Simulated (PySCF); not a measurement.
```xyz
4
charge 0, multiplicity 1
Ga    0.0000    0.0000    0.0000
Br    2.2655    0.0000    0.0000
Br   -1.1327    1.9620    0.0000
Br   -1.1328   -1.9620    0.0000
```

Work out the structure from the coordinates.

The molecule is GaBr3. The point group is D3h. All atoms lie on one plane. Coordination: 1 Ga trigonal planar.

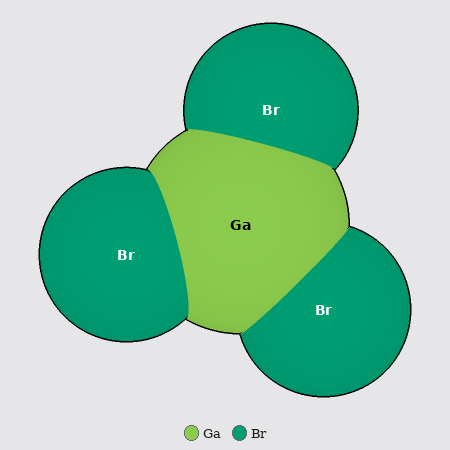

Simulated data, not a measurement (program: PySCF).

Timing: the PySCF run behind this (4 atoms in its input) took 28 s of wall time on 4 threads (processor not recorded).
